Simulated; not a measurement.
## Geometry relaxation of CmSi$_{2}$ (part 1 of 2)

CmSi$_{2}$ (6 atoms in the cell), computed with DFT PBE+U, scalar-relativistic, plane waves, PAW, Ueff = 2 eV on Cm f, spin-polarised.

It belongs to a series of runs on one base structure; here: volume 19.779 Å³/atom. Figures and captions count atoms from 1; the log counts them from 0 in places.

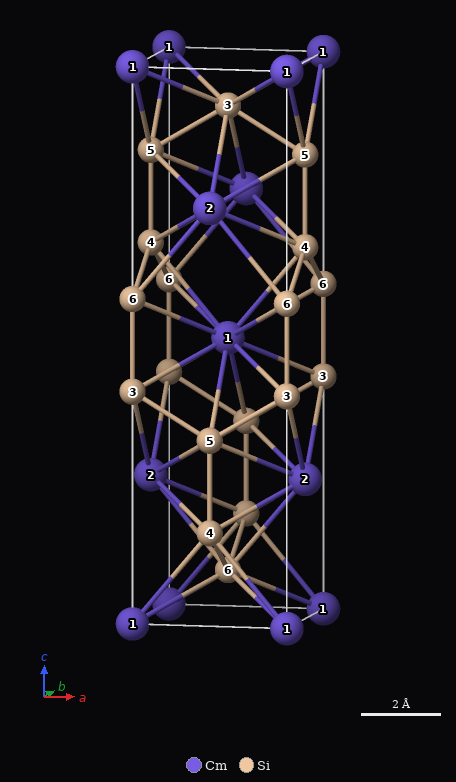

Figure 1. The structure as given in the input (ball-and-stick view of the cell 2 times as large as that of the calculation, set on its symmetry axes, seen slightly off an axis; atoms are numbered from 1 in the order of the input). An atom can appear more than once, as a periodic image.

**Input**
```yaml
crystal:
  lattice:
    - [-2.0310982236, 2.0310982236, 7.1918756949]
    - [2.0310982236, -2.0310982236, 7.1918756949]
    - [2.0310982236, 2.0310982236, -7.1918756949]
  atoms:
    - { symbol: Cm, position: [0.0, 0.0, 0.0], spin: 7.49 }
    - { symbol: Cm, position: [0.75, 0.25, 0.5], spin: -7.49 }
    - { symbol: Si, position: [0.4169139173, 0.4169139173, 0.0] }
    - { symbol: Si, position: [0.1669141567, 0.6669141567, 0.5] }
    - { symbol: Si, position: [0.3330858433, 0.8330858433, 0.5] }
    - { symbol: Si, position: [0.5830860827, 0.5830860827, 0.0] }
basis:
  ecutwfc: 420
  ecutrho_ratio: 4
kpoints:
  mp_grid: { grid: [8, 8, 8] }
hamiltonian:
  xc: pbe
  hubbard:
    sites:
      - { species: Cm, l: f, u_eff: 2.0, starting_ns: start.occupation_matrices }
    ns_hold: { iters: 6 }
scf:
  occupations: { method: gaussian, width: 0.05 }
  lower_state_search: "off"
output:
  forces: true
  stress: true
  eigenvalues: true
  populations: true
magnetization:
  spin_polarized: true
relax:
  f_tol: 0.01
  max_steps: 40
  cell: { stress_tol: 0.1, fix: [volume] }
```

Run as:
```bash
dft run input.yaml --threads 4 --pin off --max-ram 8192MiB --backend cpu --events-out ev --progress --plain --runs-dir out
```

**The program's output**
```
basis.fft_grid_basis auto: the FFT boxes are laid along the combinations [[1, 0, 1], [0, 1, 1], [0, 0, 1]] of the cell's own vectors, 4.062, 4.062 and 7.744 Å long. The dense box has 30×30×54 points. Along the cell's own vectors, as sized, it would have 54×54×54, 3.24 times as many. Of the 8 symmetry operations that the crystal satisfies within crystal.symmetry.tolerance (time reversal apart; of a slab, those that keep its plane) the dense box along the cell's own vectors carries 8, and the one as laid loses 6 of those. basis.fft_grid_basis: typed keeps the cell's own vectors: state it where this run's energies or levels are differenced outside the engine with another run's, or held beside a run that keeps those vectors.
Cm: projections on atomic orbitals take those of the free atom [Xe 4f14 5d10] 5f7 6s2 6p6 6d1 7s2, of charge +0.00 (hamiltonian.pseudopotentials.projection_atoms); the dataset's partial waves leave at most 1.5e-4 of an orbital's norm unspanned inside its sphere
Si: projections on atomic orbitals take those of the free atom [Ne] 3s2 3p2, of charge +0.00 (hamiltonian.pseudopotentials.projection_atoms); the dataset's partial waves leave at most 6.1e-8 of an orbital's norm unspanned inside its sphere
hamiltonian.hubbard.sites[].starting_ns: atoms 0, 1 take their starting occupation matrices from start.occupation_matrices, whose run converged (SHA-256 )
Engine: dft, aarch64-unknown-linux-gnu
Pseudopotentials: kind: paw
Pseudopotential: Cm, paw, valence charge 18, recommended cutoff 420 eV (normal), Cm.paw
Pseudopotential: Si, paw, valence charge 4, recommended cutoff 420 eV (normal), Si.paw
Functional definition: PBE
  parameter kappa = 0.804
  parameter beta = 0.06672455060314922
  exchange = pbe_x(kappa = kappa, mu = beta*pi^2/3)
  correlation = pbe_c(beta = beta)
Crystal: 6 atoms, lattice volume = 118.676 Å³
Basis set: ecut = 420 eV, 2317 PW (Γ), FFT grids on a1+a3, a2+a3, a3, exchange–correlation on 60×60×108 points (8 copies of the dense FFT grid, shifted against one another)
Bands: 41, of which v1, the nominal top of the filled ones, is band 26 counted from 1 (25 counted from 0)
Symmetry: 8 space group operations
Space group: I-4m2 (ITA 119), of the structure as read, at distance tolerance 4.9e-5 Å
Magnetic group: BNS 141.558 (UNI 1218), of the structure as read, at distance tolerance 4.9e-5 Å
k-points: 59 of 512 (time reversal used)
Non-local potential: Cm, projectors of the file, l = 0: 3, l = 1: 2, l = 2: 2, l = 3: 3
Non-local potential: Si, projectors of the file, l = 0: 2, l = 1: 2, l = 2: 2
PAW form: soft (Blöchl's): semilocal exchange-correlation on the pseudo side does not see the compensation charge
PAW one-centre angular grid: Cm, 590 points (default); XC on 64 Gauss nodes
PAW one-centre angular grid: Si, 110 points (default); XC on 64 Gauss nodes
Initial density: superposition of atomic densities (chi_scale 0.1, normalization cell, long waves kept (reshape's long-wave potential 0.00 eV rms))
Starting moments: Σ|m| = 14.98 μB on 2 of 6 sites
Starting magnetic order: antiferromagnet; an inversion exchanges its spin sublattices: spin-degenerate at every k-point
Initial wavefunctions: pseudopotential atomic-orbital guess
Functional: x = pbe(κ = 0.804, μ = 0.2195149727645171), c = pbe(β = 0.06672455060314922)
SCF iter   1: F=—  HF=-34932.315592 eV  |F-HF|=—  |Δ(HF+E_count)|=         —  Δρ=1.02e-1 (↑1.02e-1 ↓1.02e-1)  dr2=2.23e0  dr2_m=1.09e1  M=-0.000 μB ∫|m|=14.785 μB  β_m=1.00  ethr=3.10e-3  ⟨swp⟩=5.8  Hψ=21115  notcnv=0  defer=86
preconditioner: auto → Kerker (q_TF=auto, 2.378 Å⁻¹)  [metal: Δε(μ)=0.006 eV  Ē_g=10.530 eV  σ=0.050 eV  W_gap=0.07  n_scr=32 (ndim 8)  ℏωp=23.6 eV  f_vac=0.000  D(μ)=3.40/eV (n_scr^D=24)]
spin=Collinear: Kerker preconditioning applied to the charge; magnetization (m = ρ↑ − ρ↓) channel mixes plain (no charge-response kernel on spin).
SCF iter   2: F=—  HF=-34927.856280 eV  |F-HF|=—  |Δ(HF+E_count)|=    4.46e0  Δρ=1.59e-2 (↑1.59e-2 ↓1.59e-2)  dr2=7.10e-1  dr2_m=1.19e-1  M=-0.000 μB ∫|m|=14.548 μB  β_m=0.30  ethr=3.10e-3  ⟨swp⟩=2.0  Hψ=9812  notcnv=0  defer=808
SCF iter   3: F=—  HF=-34931.249300 eV  |F-HF|=—  |Δ(HF+E_count)|=    3.39e0  Δρ=1.01e-2 (↑1.01e-2 ↓1.01e-2)  dr2=1.04e-1  dr2_m=8.36e-2  M=0.000 μB ∫|m|=14.490 μB  β_m=0.30  ethr=1.37e-3  ⟨swp⟩=2.1  Hψ=8056  notcnv=0  defer=802
SCF iter   4: F=—  HF=-34932.813103 eV  |F-HF|=—  |Δ(HF+E_count)|=    1.56e0  Δρ=5.59e-3 (↑5.59e-3 ↓5.59e-3)  dr2=4.82e-3  dr2_m=3.29e-2  M=-0.000 μB ∫|m|=14.479 μB  β_m=1.00  ethr=1.99e-4  ⟨swp⟩=2.1  Hψ=9820  notcnv=0  defer=796
SCF iter   5: F=—  HF=-34933.461154 eV  |F-HF|=—  |Δ(HF+E_count)|=   6.48e-1  Δρ=1.73e-3 (↑1.73e-3 ↓1.73e-3)  dr2=5.18e-3  dr2_m=7.98e-4  M=-0.000 μB ∫|m|=14.413 μB  β_m=0.30  ethr=9.27e-6  ⟨swp⟩=3.0  Hψ=8198  notcnv=0  defer=796
SCF iter   6: F=—  HF=-34933.920750 eV  |F-HF|=—  |Δ(HF+E_count)|=   4.60e-1  Δρ=7.22e-4 (↑7.22e-4 ↓7.22e-4)  dr2=1.22e-3  dr2_m=3.72e-4  M=-0.000 μB ∫|m|=14.420 μB  β_m=1.00  ethr=9.27e-6  ⟨swp⟩=3.0  Hψ=8454  notcnv=0  defer=796
SCF iter   7: F=—  HF=-34934.129481 eV  |F-HF|=—  |Δ(HF+E_count)|=   2.09e-1  Δρ=2.60e-4 (↑2.60e-4 ↓2.60e-4)  dr2=1.75e-4  dr2_m=3.50e-5  M=0.000 μB ∫|m|=14.406 μB  β_m=1.00  ethr=2.35e-6  ⟨swp⟩=3.0  Hψ=7258  notcnv=0  defer=796
Mixer restart at iter 7: flushing history
SCF iter   8: F=—  HF=-34934.237009 eV  |F-HF|=—  |Δ(HF+E_count)|=         —  Δρ=1.87e-4 (↑1.87e-4 ↓1.87e-4)  dr2=7.08e-5  dr2_m=1.24e-5  M=-0.000 μB ∫|m|=14.408 μB  β_m=1.00  ethr=3.37e-7  ⟨swp⟩=3.0  Hψ=8740  notcnv=0  defer=796
SCF iter   9: F=—  HF=-34934.289717 eV  |F-HF|=—  |Δ(HF+E_count)|=   5.27e-2  Δρ=1.01e-4 (↑1.01e-4 ↓1.01e-4)  dr2=2.86e-5  dr2_m=2.26e-6  M=-0.000 μB ∫|m|=14.408 μB  β_m=0.30  ethr=1.36e-7  ⟨swp⟩=3.0  Hψ=8958  notcnv=0  defer=796
Mixer restart at iter 9: flushing history
spin-set hold released at iteration 9 (settled: charge residual and site-moment steps within their bounds): the magnetisation degrees of freedom join the quasi-Newton model from the next iteration; the mixer history was flushed
SCF iter  10: F=—  HF=-34934.315772 eV  |F-HF|=—  |Δ(HF+E_count)|=   2.61e-2  Δρ=8.59e-5 (↑8.59e-5 ↓8.59e-5)  dr2=1.91e-5  dr2_m=3.89e-6  M=-0.000 μB ∫|m|=14.409 μB  β_m=0.65  ethr=5.49e-8  ⟨swp⟩=3.0  Hψ=7376  notcnv=0  defer=796
SCF iter  11: F=—  HF=-34934.341759 eV  |F-HF|=—  |Δ(HF+E_count)|=   2.60e-2  Δρ=5.16e-5 (↑5.16e-5 ↓5.16e-5)  dr2=1.13e-5  dr2_m=1.81e-6  M=0.000 μB ∫|m|=14.412 μB  β_m=0.82  ethr=3.67e-8  ⟨swp⟩=3.3  Hψ=10440  notcnv=0  defer=796
SCF iter  12: F=—  HF=-34934.341759 eV  |F-HF|=—  |Δ(HF+E_count)|=   3.70e-8  Δρ=1.55e-5 (↑1.55e-5 ↓1.55e-5)  dr2=5.39e-7  dr2_m=9.25e-8  M=0.000 μB ∫|m|=14.412 μB  β_m=0.88  ethr=2.17e-8  ⟨swp⟩=2.2  Hψ=6740  notcnv=0  defer=796
SCF iter  13: F=—  HF=-34934.341760 eV  |F-HF|=—  |Δ(HF+E_count)|=   1.84e-7  Δρ=8.46e-6 (↑8.43e-6 ↓8.46e-6)  dr2=3.52e-7  dr2_m=2.54e-8  M=0.000 μB ∫|m|=14.412 μB  β_m=0.77  ethr=1.04e-9  ⟨swp⟩=2.0  Hψ=7112  notcnv=0  defer=796
SCF iter  14: F=-34934.341759 eV  HF=-34934.341759 eV  |F-HF|=1.37e-9  |Δ(HF+E_count)|=   1.05e-7  Δρ=3.19e-6 (↑3.19e-6 ↓3.19e-6)  dr2=3.53e-8  dr2_m=8.58e-10  M=0.000 μB ∫|m|=14.412 μB  ethr=1.92e-10  ⟨swp⟩=8.7  Hψ=23122  notcnv=0
SCF 1 converged in 14 iterations: F = -34934.341759 eV  dr2 = 3.53e-8
  greatest PAW one-centre occupation: 0.994 electrons in one spin orbital (limit 2), on the Cm atom at site 1 (counted from 0), in its partial waves of l = 0
relax step   1: F+E_penalty+E_count = -34934.34175944 eV  Δ(F+E_penalty+E_count) = +0.000e0 eV  max|allowed force component| = 5.316e-3 eV/Å  Δτ_max = 0.0000 Å  P = -0.119 GPa  Ω = 118.676 Å³  fix = [volume]  reactions: volume -0.119 GPa  (14 SCF iters, dr2 threshold 1.00e-7 eV, accepted)
Initial density: handed on by an earlier stage of this run
Starting moments: Σ|m| = 14.98 μB on 2 of 6 sites; this step starts from the density that it was given
Initial wavefunctions: pseudopotential atomic-orbital guess (no wavefunctions were taken with the density)
iter 1 solved again at ethr=1.54e-7 eV; its pass at ethr=3.10e-3 eV (dr2=8.03e-5 eV) is discarded
SCF iter   1: F=—  HF=-34934.341759 eV  |F-HF|=—  |Δ(HF+E_count)|=         —  Δρ=3.21e-6 (↑3.21e-6 ↓3.20e-6)  dr2=3.37e-8  dr2_m=9.83e-10  M=0.000 μB ∫|m|=14.412 μB  β_m=0.30  ethr=1.54e-7  ⟨swp⟩=3.0  Hψ=35336  notcnv=0
eigensolver tolerance schedule: the retry pair's looser diagonalisation over-reported the residual by 2380.30 of it (diagonalisation noise at 0.13 of the residual, at the tolerance the schedule requests for it); recorded, not acted on — ethr = c·dr2/N_el stays at c = 1.0e-1
preconditioner: auto → Kerker (q_TF=auto, 2.378 Å⁻¹)  [metal: Δε(μ)=0.028 eV  Ē_g=10.772 eV  σ=0.050 eV  W_gap=0.30  n_scr=32 (ndim 8)  ℏωp=23.6 eV  f_vac=0.000  D(μ)=3.53/eV (n_scr^D=24)]
spin=Collinear: Kerker preconditioning applied to the charge; magnetization (m = ρ↑ − ρ↓) channel mixes plain (no charge-response kernel on spin).
SCF iter   2: F=—  HF=-34934.341759 eV  |F-HF|=—  |Δ(HF+E_count)|=   1.35e-8  Δρ=2.25e-6 (↑2.25e-6 ↓2.25e-6)  dr2=1.79e-8  dr2_m=5.98e-10  M=0.000 μB ∫|m|=14.412 μB  β_m=0.63  ethr=6.48e-11  ⟨swp⟩=3.0  Hψ=8270  notcnv=0
SCF iter   3: F=—  HF=-34934.341759 eV  |F-HF|=—  |Δ(HF+E_count)|=   4.48e-9  Δρ=6.87e-7 (↑6.87e-7 ↓6.83e-7)  dr2=1.71e-9  dr2_m=5.58e-11  M=0.000 μB ∫|m|=14.412 μB  β_m=0.68  ethr=3.45e-11  ⟨swp⟩=2.9  Hψ=7101  notcnv=0
SCF iter   4: F=—  HF=-34934.341759 eV  |F-HF|=—  |Δ(HF+E_count)|=  3.49e-10  Δρ=1.73e-7 (↑1.73e-7 ↓1.72e-7)  dr2=1.66e-10  dr2_m=3.63e-12  M=0.000 μB ∫|m|=14.412 μB  β_m=0.84  ethr=3.29e-12  ⟨swp⟩=2.2  Hψ=6826  notcnv=0
SCF iter   5: F=—  HF=-34934.341759 eV  |F-HF|=—  |Δ(HF+E_count)|=  4.37e-11  Δρ=8.28e-8 (↑8.28e-8 ↓6.29e-8)  dr2=3.51e-11  dr2_m=5.33e-13  M=0.000 μB ∫|m|=14.412 μB  β_m=0.77  ethr=1.00e-12  ⟨swp⟩=2.4  Hψ=6630  notcnv=0
SCF iter   6: F=—  HF=-34934.341759 eV  |F-HF|=—  |Δ(HF+E_count)|=  1.46e-11  Δρ=2.77e-8 (↑1.86e-8 ↓2.77e-8)  dr2=4.07e-12  dr2_m=1.29e-13  M=0.000 μB ∫|m|=14.412 μB  β_m=0.82  ethr=1.00e-12  ⟨swp⟩=1.0  Hψ=4838  notcnv=0
SCF iter   7: F=—  HF=-34934.341759 eV  |F-HF|=—  |Δ(HF+E_count)|=    0.00e0  Δρ=1.04e-8 (↑1.04e-8 ↓7.69e-9)  dr2=4.58e-13  dr2_m=1.57e-14  M=0.000 μB ∫|m|=14.412 μB  β_m=0.82  ethr=1.00e-12  ⟨swp⟩=2.0  Hψ=11032  notcnv=0
Mixer restart at iter 7: flushing history
SCF iter   8: F=—  HF=-34934.341759 eV  |F-HF|=—  |Δ(HF+E_count)|=         —  Δρ=1.01e-8 (↑1.01e-8 ↓7.97e-9)  dr2=4.57e-13  dr2_m=1.01e-14  M=0.000 μB ∫|m|=14.412 μB  β_m=0.82  ethr=1.00e-12  ⟨swp⟩=1.0  Hψ=4838  notcnv=0
SCF iter   9: F=-34934.341759 eV  HF=-34934.341759 eV  |F-HF|=1.46e-11  |Δ(HF+E_count)|=  4.87e-10  Δρ=6.94e-8 (↑6.94e-8 ↓6.49e-8)  dr2=1.63e-11  dr2_m=2.29e-12  M=0.000 μB ∫|m|=14.412 μB  ethr=1.00e-12  ⟨swp⟩=2.1  Hψ=8341  notcnv=0
SCF 2 converged in 9 iterations: F = -34934.341759 eV  dr2 = 1.63e-11
relax step   2: F+E_penalty+E_count = -34934.34175945 eV  Δ(F+E_penalty+E_count) = -9.437e-9 eV  max|allowed force component| = 5.313e-3 eV/Å  Δτ_max = 0.0000 Å  P = -0.119 GPa  Ω = 118.676 Å³  fix = [volume]  reactions: volume -0.119 GPa  stress off target by 6.46e-2 GPa on what of the cell is left free  SCF on the basis re-selected at this cell (its energy is not comparable with the rows above)  (9 SCF iters)
```

A run of the PBE+U fixed-volume relaxation behind this (6 atoms in its input) took 48 s on 4 threads of Arm Neoverse V2, with a peak memory of 0.86 GiB. The host was shared with other jobs. The program was a development build.
